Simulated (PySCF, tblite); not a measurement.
# C₅H₈: bond homolysis, part 2 of 4

tblite 0.8.0 and PySCF 2.14.0. Atoms count from 0. Earlier steps stand in the parts before.

## 10. Geometry optimisation with GFN2-xTB

This step treats C₅H₇ radical, labelled `CC1=CC[CH]1` (the label fixes atoms and charge, not where charge and spin sit).

What the job is given:

```
{"job": {"kind": "relax", "xc": "GFN2-xTB", "basis": "xTB"}, "charge": 0, "multiplicity": 2}
C      1.856500    -0.084700    -0.454100
C      0.396200     0.103900    -0.134800
C     -0.413200     1.134600     0.000200
C     -1.627700     0.313200     0.348500
C     -0.663600    -0.921000     0.256800
H      1.951600    -0.712800    -1.353100
H      2.381700    -0.576900     0.358500
H      2.339800     0.896900    -0.635800
H     -0.290000     2.213300    -0.137200
H     -2.471500     0.297500    -0.344200
H     -2.044800     0.458000     1.372100
H     -0.499700    -1.483000     1.181200
```

The program printed:

```text
step      E/eV     max force
  0    -384.45044    3.165
  1    -384.65336    2.033
  2    -384.74835    1.229
  3    -384.79838    0.782
  4    -384.84805    0.865
  5    -384.89841    0.591
  6    -384.93352    0.607
  7    -384.95687    0.432
  8    -384.98703    0.480
  9    -385.00495    0.505
 10    -385.02805    0.584
 11    -385.04528    0.421
 12    -385.05526    0.159
 13    -385.05845    0.335
 14    -385.06176    0.209
 15    -385.06578    0.166
 16    -385.06975    0.188
 17    -385.07201    0.167
 18    -385.07483    0.154
 19    -385.07792    0.124
 20    -385.08026    0.094
 21    -385.08136    0.084
 22    -385.08210    0.073
 23    -385.08286    0.067
 24    -385.08354    0.072
 25    -385.08423    0.076
 26    -385.08501    0.101
 27    -385.08579    0.093
 28    -385.08636    0.068
 29    -385.08677    0.065
 30    -385.08723    0.079
 31    -385.08786    0.115
 32    -385.08857    0.102
 33    -385.08909    0.054
 34    -385.08938    0.049
 35    -385.08957    0.049
 36    -385.08975    0.049
 37    -385.08989    0.027
 38    -385.08997    0.021
 39    -385.09002    0.021
 40    -385.09007    0.023
 41    -385.09011    0.015
 42    -385.09013    0.007
```

Along the way: (not every step is listed)

| step | energy from step 0 (eV) | largest force (eV/Å) |
| --- | --- | --- |
| 0 | 0.0000 | 3.1646 |
| 1 | -0.2029 | 2.0325 |
| 2 | -0.2979 | 1.2287 |
| 3 | -0.3479 | 0.7821 |
| 4 | -0.3976 | 0.8654 |
| 5 | -0.4480 | 0.5908 |
| 6 | -0.4831 | 0.6073 |
| 7 | -0.5064 | 0.4317 |
| 8 | -0.5366 | 0.4801 |
| 10 | -0.5776 | 0.5841 |
| 12 | -0.6048 | 0.1592 |
| 14 | -0.6113 | 0.2089 |
| 16 | -0.6193 | 0.1881 |
| 18 | -0.6244 | 0.1543 |
| 20 | -0.6298 | 0.0942 |
| 22 | -0.6317 | 0.0733 |
| 24 | -0.6331 | 0.0721 |
| 26 | -0.6346 | 0.1014 |
| 28 | -0.6359 | 0.0685 |
| 30 | -0.6368 | 0.0792 |
| 32 | -0.6381 | 0.1017 |
| 34 | -0.6389 | 0.0494 |
| 36 | -0.6393 | 0.0493 |
| 37 | -0.6395 | 0.0273 |
| 38 | -0.6395 | 0.0215 |
| 39 | -0.6396 | 0.0205 |
| 40 | -0.6396 | 0.0226 |
| 41 | -0.6397 | 0.0149 |
| 42 | -0.6397 | 0.0071 |

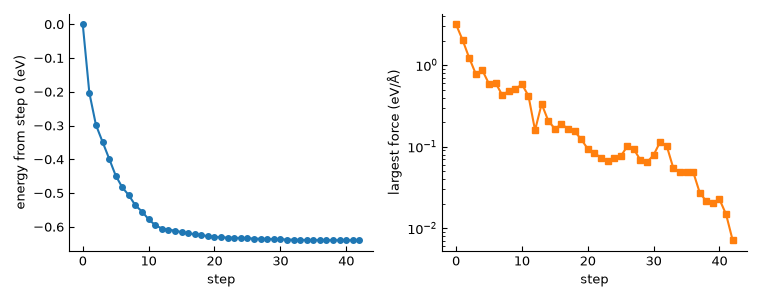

Energy and force, step by step.

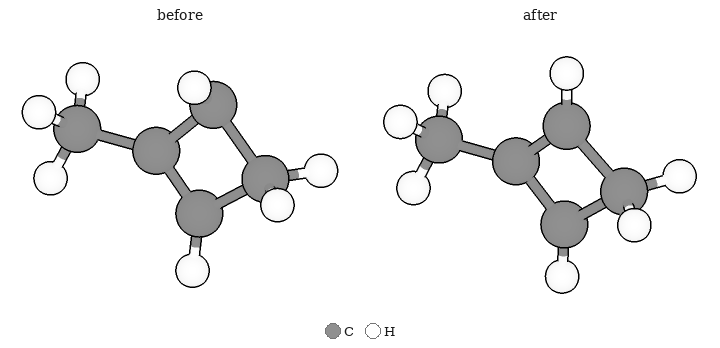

The geometry before (left) and after (right).

Close pairs (by a distance rule), those that changed most:

| bond | before (Å) | after (Å) | change (Å) |
| --- | --- | --- | --- |
| C1–C4 | 1.525 | 1.392 | -0.134 |
| C1–C2 | 1.317 | 1.389 | +0.072 |
| C3–C4 | 1.569 | 1.516 | -0.053 |
| C3–H10 | 1.115 | 1.090 | -0.024 |
| C2–H8 | 1.094 | 1.071 | -0.023 |
| C4–H11 | 1.094 | 1.071 | -0.023 |
| C0–H7 | 1.109 | 1.088 | -0.022 |
| C0–C1 | 1.507 | 1.486 | -0.020 |

The final coordinates are the input of the step that follows.

## 11. Harmonic vibrations with GFN2-xTB

What the job is given:

```
{"job": {"kind": "ir", "xc": "GFN2-xTB", "basis": "xTB"}, "charge": 0, "multiplicity": 2}
C      1.847048    -0.078850    -0.402711
C      0.415562     0.097234    -0.043164
C     -0.452330     1.181134    -0.088371
C     -1.593566     0.342319     0.452797
C     -0.556471    -0.763119     0.458550
H      1.938202    -0.688437    -1.301724
H      2.381276    -0.585633     0.399556
H      2.312850     0.885986    -0.589267
H     -0.378041     2.209289    -0.379657
H     -2.433627     0.195736    -0.226751
H     -1.972562     0.637094     1.431763
H     -0.593012    -1.793902     0.747122
```

The program printed:

```text
mode    cm-1     km/mol
  1      17.1      0.17
  2     238.2      2.15
  3     324.3      1.19
  4     441.6     11.14
  5     531.8     26.95
  6     583.1      0.25
  7     704.8      0.02
  8     942.0      0.67
  9     948.7      2.82
 10     958.8      3.59
 11     973.5      2.08
 12    1025.8      6.18
 13    1035.8      0.54
 14    1058.8     18.48
 15    1129.1      1.08
 16    1184.6     13.01
 17    1219.0      5.41
 18    1290.6      0.30
 19    1394.6      2.95
 20    1457.5      0.62
 21    1474.3      4.69
 22    1480.3      5.28
 23    1600.0     29.67
 24    2961.7     43.41
 25    2984.6     68.62
 26    3002.5     27.74
 27    3020.7     25.50
 28    3040.3     24.09
 29    3146.3     68.00
 30    3158.2      0.66
ZPE 259.160  H(298)-E 276.735  G(298)-E 182.358 kJ/mol  S 316.54 J/(mol K)
```

The strongest bands and the atoms that carry them (share of the mass-weighted mode):

| cm⁻¹ | km/mol | atoms |
| --- | --- | --- |
| 532 | 26.9 | H11 26 %, H8 19 %, C1 17 %, C4 14 % |
| 1600 | 29.7 | C1 62 %, C2 15 %, C4 13 % |
| 2962 | 43.4 | H9 46 %, H10 45 % |
| 2985 | 68.6 | H10 49 %, H9 47 % |
| 3002 | 27.7 | H5 83 % |
| 3021 | 25.5 | H6 84 %, H5 10 % |
| 3040 | 24.1 | H7 93 % |
| 3146 | 68.0 | H8 53 %, H11 39 % |

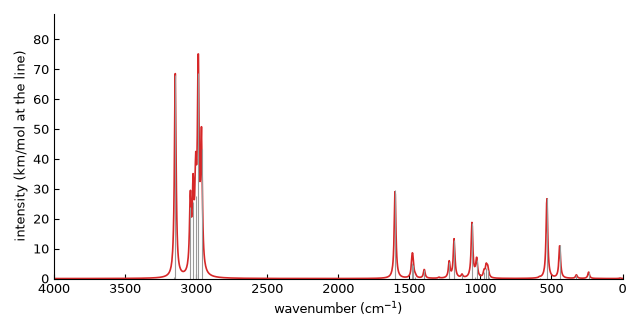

The infrared spectrum from these modes, unscaled. Lines are broadened to a width of 14 cm⁻¹ (Lorentzian).

## 12. Optimising the geometry at PBE0-D3(BJ)/def2-SVP

This step treats C5H7 radical, labelled `CC1=CC[CH]1` (the label fixes atoms and charge, not where charge and spin sit).

The job, as its differences from that of step 11:

```diff
@@ -1,2 +1,2 @@
-{"job": {"kind": "ir", "xc": "GFN2-xTB", "basis": "xTB"}, "charge": 0, "multiplicity": 2}
+{"job": {"xc": "PBE0", "basis": "def2-SVP", "d3": "d3bj", "grid": 1, "kind": "geom"}, "charge": 0, "multiplicity": 2}
 C      1.847048    -0.078850    -0.402711
```

The program printed:

```text
step   0  E = -194.27281046  max force = 0.014887
step   1  E = -194.27432163  max force = 0.003015
step   2  E = -194.27434158  max force = 0.000155
step   3  E = -194.27434168  max force = 0.000024
optimisation converged
```

Run time: 31 s. Hardware: 1 thread of Arm Neoverse N1, shared host.

The steps of the relaxation:

| step | energy from step 0 (eV) | largest force component (eV/Å) |
| --- | --- | --- |
| 0 | 0.0000 | 0.7655 |
| 1 | -0.0411 | 0.1550 |
| 2 | -0.0417 | 0.0080 |
| 3 | -0.0417 | 0.0012 |

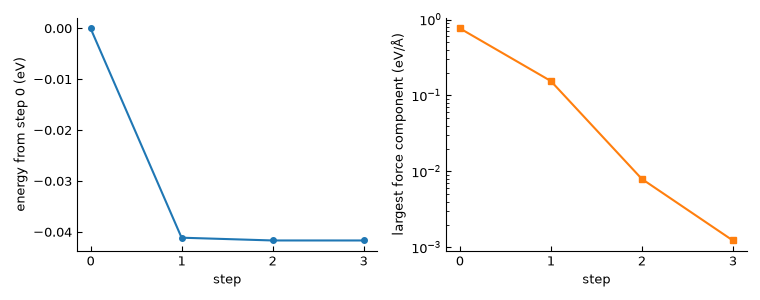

Energy and largest force along the relaxation.

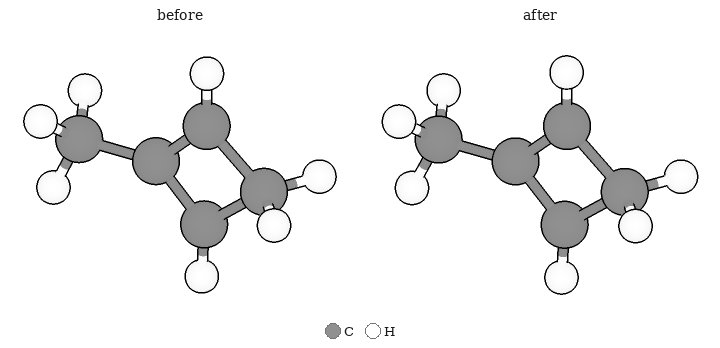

Before and after, at one scale.

Close pairs (by a distance rule), those that changed most:

| bond | before (Å) | after (Å) | change (Å) |
| --- | --- | --- | --- |
| C4–H11 | 1.071 | 1.092 | +0.020 |
| C2–H8 | 1.071 | 1.092 | +0.020 |
| C3–H10 | 1.090 | 1.104 | +0.014 |
| C3–H9 | 1.090 | 1.104 | +0.014 |
| C1–C4 | 1.392 | 1.405 | +0.014 |
| C0–H5 | 1.090 | 1.102 | +0.012 |
| C0–H6 | 1.089 | 1.101 | +0.012 |
| C0–H7 | 1.088 | 1.099 | +0.012 |

The final coordinates are the input of the step that follows.

| at the end point | value |
| --- | --- |
| point group (found at 0.08 Å tolerance) | C1 |
| rotational constants (GHz, main isotopes) | 13.164, 4.300, 3.380 |
| dipole moment (D) | 0.41 |
| ⟨S²⟩ | 0.791 |

## 13. Single point (C₅H₇ radical, CC1=CC[CH]1): M06-2X/def2-TZVP

Geometry: PBE0-D3(BJ)/def2-SVP.

What the job is given:

```
{"job": {"kind": "sp", "xc": "M06-2X", "basis": "def2-TZVP", "grid": 3}, "charge": 0, "multiplicity": 2}
C      1.854863    -0.074452    -0.402568
C      0.421382     0.098276    -0.042164
C     -0.462426     1.182405    -0.085851
C     -1.608724     0.339714     0.453454
C     -0.565083    -0.766978     0.460692
H      1.961483    -0.688010    -1.311723
H      2.408041    -0.585240     0.400492
H      2.337870     0.894632    -0.591441
H     -0.373747     2.228588    -0.384793
H     -2.462085     0.192675    -0.232139
H     -2.002267     0.637767     1.441463
H     -0.588608    -1.819058     0.750566
```

The program printed:

```text
coarse grid: 43208 points
cycle   1  E = -194.5840827117  dE =  8.462e-01  |g| = 1.910e-01  |ddm| = 1.820e+00
cycle   2  E = -194.5990170962  dE = -1.493e-02  |g| = 1.255e-01  |ddm| = 3.612e-01
cycle   3  E = -194.6071747649  dE = -8.158e-03  |g| = 3.356e-02  |ddm| = 1.428e-01
cycle   4  E = -194.6080135429  dE = -8.388e-04  |g| = 1.183e-02  |ddm| = 4.658e-02
cycle   5  E = -194.6081426878  dE = -1.291e-04  |g| = 5.973e-03  |ddm| = 1.458e-02
cycle   6  E = -194.6082098380  dE = -6.715e-05  |g| = 2.318e-03  |ddm| = 1.541e-02
cycle   7  E = -194.6082187222  dE = -8.884e-06  |g| = 1.195e-03  |ddm| = 5.945e-03
final grid: 139248 points
cycle   8  E = -194.6094590590  dE = -8.036e-06  |g| = 1.204e-03  |ddm| = 1.864e-02
cycle   9  E = -194.6094593035  dE = -2.446e-07  |g| = 1.160e-03  |ddm| = 2.051e-03
cycle  10  E = -194.6094599556  dE = -6.521e-07  |g| = 1.654e-04  |ddm| = 8.100e-04
cycle  11  E = -194.6094599943  dE = -3.864e-08  |g| = 1.207e-04  |ddm| = 3.781e-04
cycle  12  E = -194.6094600081  dE = -1.386e-08  |g| = 3.802e-05  |ddm| = 1.717e-04
cycle  13  E = -194.6094600118  dE = -3.686e-09  |g| = 1.418e-05  |ddm| = 1.360e-04
converged SCF energy = -194.6094600118
```

Wall time 63 s (1 thread of Arm Neoverse N1, shared host); peak memory 0.79 GiB.

## 14. Geometry optimisation with GFN2-xTB

This step treats C5H7 radical, labelled `[CH2]C1=CCC1` (the label fixes atoms and charge, not where charge and spin sit).

What the job is given:

```
{"job": {"kind": "relax", "xc": "GFN2-xTB", "basis": "xTB"}, "charge": 0, "multiplicity": 2}
C      1.856500    -0.084700    -0.454100
C      0.396200     0.103900    -0.134800
C     -0.413200     1.134600     0.000200
C     -1.627700     0.313200     0.348500
C     -0.663600    -0.921000     0.256800
H      2.370300    -0.584500     0.360800
H      2.328800     0.893700    -0.651800
H     -0.287600     2.229100    -0.131000
H     -2.453100     0.293300    -0.350700
H     -2.047200     0.459300     1.384300
H     -0.924600    -1.643300    -0.554900
H     -0.499700    -1.483000     1.181200
```

The program printed:

```text
step      E/eV     max force
  0    -384.45630    4.566
  1    -384.78592    2.317
  2    -384.93922    1.566
  3    -385.10633    1.112
  4    -385.16104    0.735
  5    -385.21038    0.519
  6    -385.23354    0.479
  7    -385.25973    0.397
  8    -385.27819    0.378
  9    -385.30288    0.389
 10    -385.32685    0.544
 11    -385.35093    0.526
 12    -385.36752    0.383
 13    -385.37832    0.286
 14    -385.38729    0.316
 15    -385.39753    0.243
 16    -385.40285    0.167
 17    -385.40583    0.173
 18    -385.40838    0.147
 19    -385.41124    0.173
 20    -385.41410    0.145
 21    -385.41622    0.123
 22    -385.41756    0.098
 23    -385.41850    0.075
 24    -385.41910    0.052
 25    -385.41938    0.042
 26    -385.41957    0.044
 27    -385.41978    0.046
 28    -385.42003    0.041
 29    -385.42023    0.033
 30    -385.42036    0.032
 31    -385.42048    0.037
 32    -385.42067    0.039
 33    -385.42099    0.057
 34    -385.42141    0.059
 35    -385.42178    0.047
 36    -385.42201    0.031
 37    -385.42215    0.025
 38    -385.42227    0.027
 39    -385.42240    0.032
 40    -385.42254    0.033
 41    -385.42267    0.032
 42    -385.42279    0.031
 43    -385.42290    0.021
 44    -385.42297    0.021
 45    -385.42304    0.021
 46    -385.42310    0.022
 47    -385.42315    0.020
 48    -385.42319    0.013
 49    -385.42322    0.011
 50    -385.42324    0.011
 51    -385.42325    0.009
```

Step by step: (not every step is listed)

| step | energy from step 0 (eV) | largest force (eV/Å) |
| --- | --- | --- |
| 0 | 0.0000 | 4.5662 |
| 1 | -0.3296 | 2.3166 |
| 2 | -0.4829 | 1.5657 |
| 3 | -0.6500 | 1.1117 |
| 4 | -0.7047 | 0.7348 |
| 5 | -0.7541 | 0.5190 |
| 6 | -0.7772 | 0.4789 |
| 7 | -0.8034 | 0.3965 |
| 8 | -0.8219 | 0.3777 |
| 11 | -0.8946 | 0.5259 |
| 14 | -0.9310 | 0.3165 |
| 17 | -0.9495 | 0.1731 |
| 20 | -0.9578 | 0.1452 |
| 23 | -0.9622 | 0.0751 |
| 26 | -0.9633 | 0.0443 |
| 29 | -0.9639 | 0.0328 |
| 32 | -0.9644 | 0.0391 |
| 35 | -0.9655 | 0.0471 |
| 38 | -0.9660 | 0.0271 |
| 41 | -0.9664 | 0.0321 |
| 44 | -0.9667 | 0.0214 |
| 46 | -0.9668 | 0.0216 |
| 47 | -0.9669 | 0.0203 |
| 48 | -0.9669 | 0.0134 |
| 49 | -0.9669 | 0.0112 |
| 50 | -0.9669 | 0.0114 |
| 51 | -0.9669 | 0.0094 |

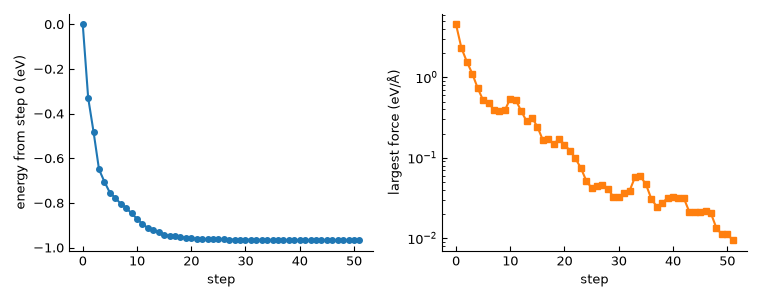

Energy and force, step by step.

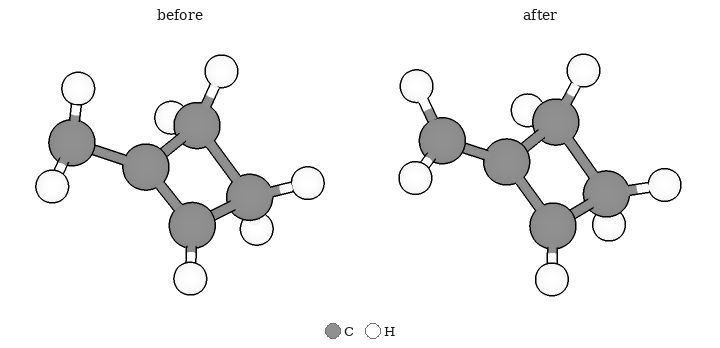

The geometry before (left) and after (right).

Close pairs (by a distance rule), those that changed most:

| bond | before (Å) | after (Å) | change (Å) |
| --- | --- | --- | --- |
| C0–C1 | 1.507 | 1.358 | -0.149 |
| C1–C2 | 1.317 | 1.391 | +0.073 |
| C2–H7 | 1.109 | 1.073 | -0.036 |
| C3–H9 | 1.127 | 1.092 | -0.035 |
| C4–H10 | 1.117 | 1.088 | -0.029 |
| C0–H6 | 1.104 | 1.076 | -0.029 |
| C3–C4 | 1.569 | 1.547 | -0.022 |
| C2–C3 | 1.507 | 1.492 | -0.015 |

The final coordinates are the input of the step that follows.

## 15. Vibrational analysis with GFN2-xTB

What the job is given:

```
{"job": {"kind": "ir", "xc": "GFN2-xTB", "basis": "xTB"}, "charge": 0, "multiplicity": 2}
C      1.789159     0.036489    -0.231929
C      0.452666     0.143109    -0.015227
C     -0.472140     1.181979    -0.007350
C     -1.621532     0.291146     0.324360
C     -0.612333    -0.881202     0.320257
H      2.288011    -0.914442    -0.179790
H      2.385064     0.901753    -0.463115
H     -0.406007     2.240628    -0.172062
H     -2.402083     0.232870    -0.437163
H     -2.100584     0.484653     1.286542
H     -0.783437    -1.630086    -0.450465
H     -0.481740    -1.376300     1.280439
```

The program printed:

```text
mode    cm-1     km/mol
  1     182.5      0.61
  2     334.2      0.23
  3     415.0      2.28
  4     512.9      3.62
  5     610.2     16.07
  6     716.5      0.79
  7     758.4     20.98
  8     788.8      9.51
  9     917.2      0.63
 10     961.2      1.71
 11     978.2      0.01
 12    1001.6      4.69
 13    1039.5      0.22
 14    1070.1      3.20
 15    1133.1      0.16
 16    1179.3      6.14
 17    1210.2      2.05
 18    1248.0      3.37
 19    1324.8     13.09
 20    1406.2      2.16
 21    1443.0      1.36
 22    1461.3      1.68
 23    1559.9      2.50
 24    2934.7     24.84
 25    2964.4     51.58
 26    3004.1     46.04
 27    3013.6     39.96
 28    3110.0     12.47
 29    3130.7     47.58
 30    3144.9     40.83
ZPE 260.512  H(298)-E 276.320  G(298)-E 186.627 kJ/mol  S 300.83 J/(mol K)
```

Which atoms move in the most intense modes:

| cm⁻¹ | km/mol | atoms |
| --- | --- | --- |
| 610 | 16.1 | H7 46 %, C2 18 %, H5 12 % |
| 758 | 21.0 | H6 36 %, H5 29 %, C0 21 % |
| 2935 | 24.8 | H9 46 %, H8 44 % |
| 2964 | 51.6 | H8 49 %, H9 47 % |
| 3004 | 46.0 | H11 45 %, H10 44 % |
| 3014 | 40.0 | H10 48 %, H11 48 % |
| 3131 | 47.6 | H7 91 % |
| 3145 | 40.8 | H5 56 %, H6 34 % |

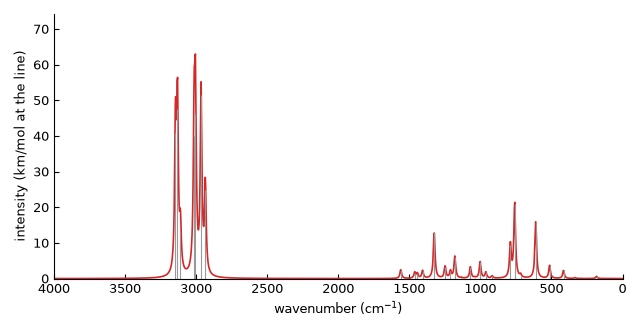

The infrared spectrum from these modes, unscaled. Lines are broadened to a width of 14 cm⁻¹ (Lorentzian).

## 16. Relaxing the molecule at PBE0-D3(BJ)/def2-SVP

This step treats C₅H₇ radical, labelled `[CH2]C1=CCC1` (the label fixes atoms and charge, not where charge and spin sit).

The job, as its differences from that of step 15:

```diff
@@ -1,2 +1,2 @@
-{"job": {"kind": "ir", "xc": "GFN2-xTB", "basis": "xTB"}, "charge": 0, "multiplicity": 2}
+{"job": {"xc": "PBE0", "basis": "def2-SVP", "d3": "d3bj", "grid": 1, "kind": "geom"}, "charge": 0, "multiplicity": 2}
 C      1.789159     0.036489    -0.231929
```

The program printed:

```text
step   0  E = -194.28044938  max force = 0.014077
step   1  E = -194.28211365  max force = 0.002511
step   2  E = -194.28212828  max force = 0.000069
optimisation converged
```

Wall time 26 s (1 thread of Arm Neoverse N1, shared host).

The steps of the relaxation:

| step | energy from step 0 (eV) | largest force component (eV/Å) |
| --- | --- | --- |
| 0 | 0.0000 | 0.7239 |
| 1 | -0.0453 | 0.1291 |
| 2 | -0.0457 | 0.0035 |

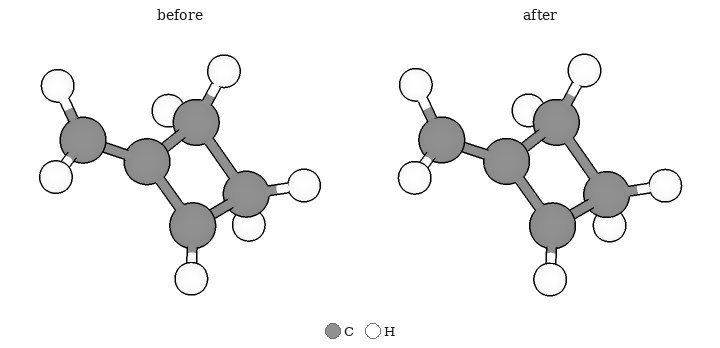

The geometry before (left) and after (right).

Close pairs (by a distance rule), those that changed most:

| bond | before (Å) | after (Å) | change (Å) |
| --- | --- | --- | --- |
| C2–H7 | 1.073 | 1.093 | +0.020 |
| C0–C1 | 1.358 | 1.376 | +0.018 |
| C0–H5 | 1.075 | 1.092 | +0.017 |
| C0–H6 | 1.076 | 1.093 | +0.017 |
| C4–H11 | 1.088 | 1.101 | +0.013 |
| C4–H10 | 1.088 | 1.101 | +0.013 |
| C3–H8 | 1.092 | 1.104 | +0.012 |
| C3–H9 | 1.092 | 1.104 | +0.012 |

The final coordinates are the input of the step that follows.

| at the end point | value |
| --- | --- |
| point group (found at 0.08 Å tolerance) | Cs |
| rotational constants (GHz, main isotopes) | 12.053, 4.616, 3.486 |
| dipole moment (D) | 0.34 |
| ⟨S²⟩ | 0.790 |

## 17. Single point (C5H7 radical, [CH2]C1=CCC1): M06-2X/def2-TZVP

Geometry: PBE0-D3(BJ)/def2-SVP.

What the job is given:

```
{"job": {"kind": "sp", "xc": "M06-2X", "basis": "def2-TZVP", "grid": 3}, "charge": 0, "multiplicity": 2}
C      1.810735     0.036129    -0.235450
C      0.456058     0.137606    -0.014823
C     -0.471663     1.185140    -0.005325
C     -1.634804     0.295273     0.327174
C     -0.620710    -0.884866     0.321000
H      2.321941    -0.927828    -0.184173
H      2.407533     0.921655    -0.468170
H     -0.383727     2.261313    -0.177129
H     -2.428128     0.235409    -0.438760
H     -2.123640     0.487202     1.298693
H     -0.798115    -1.645139    -0.455712
H     -0.493685    -1.392842     1.289820
```

The program printed:

```text
coarse grid: 43208 points
cycle   1  E = -194.5913172234  dE =  8.192e-01  |g| = 1.856e-01  |ddm| = 1.799e+00
cycle   2  E = -194.6064879877  dE = -1.517e-02  |g| = 1.237e-01  |ddm| = 3.426e-01
cycle   3  E = -194.6145630040  dE = -8.075e-03  |g| = 3.789e-02  |ddm| = 1.594e-01
cycle   4  E = -194.6155682011  dE = -1.005e-03  |g| = 1.546e-02  |ddm| = 4.672e-02
cycle   5  E = -194.6157613101  dE = -1.931e-04  |g| = 6.117e-03  |ddm| = 1.690e-02
cycle   6  E = -194.6158388948  dE = -7.758e-05  |g| = 2.136e-03  |ddm| = 1.904e-02
cycle   7  E = -194.6158452704  dE = -6.376e-06  |g| = 1.199e-03  |ddm| = 5.673e-03
final grid: 139248 points
cycle   8  E = -194.6170433448  dE = -7.578e-06  |g| = 1.919e-03  |ddm| = 1.664e-02
cycle   9  E = -194.6170427648  dE =  5.800e-07  |g| = 2.230e-03  |ddm| = 3.319e-03
cycle  10  E = -194.6170452539  dE = -2.489e-06  |g| = 2.110e-04  |ddm| = 1.626e-03
cycle  11  E = -194.6170452920  dE = -3.808e-08  |g| = 1.207e-04  |ddm| = 3.259e-04
cycle  12  E = -194.6170453141  dE = -2.206e-08  |g| = 5.072e-05  |ddm| = 2.310e-04
cycle  13  E = -194.6170453229  dE = -8.777e-09  |g| = 2.828e-05  |ddm| = 1.724e-04
converged SCF energy = -194.6170453229
```

Wall time 64 s (1 thread of Arm Neoverse N1, shared host); peak memory 0.79 GiB.

(Continued in part 3 of 4.)
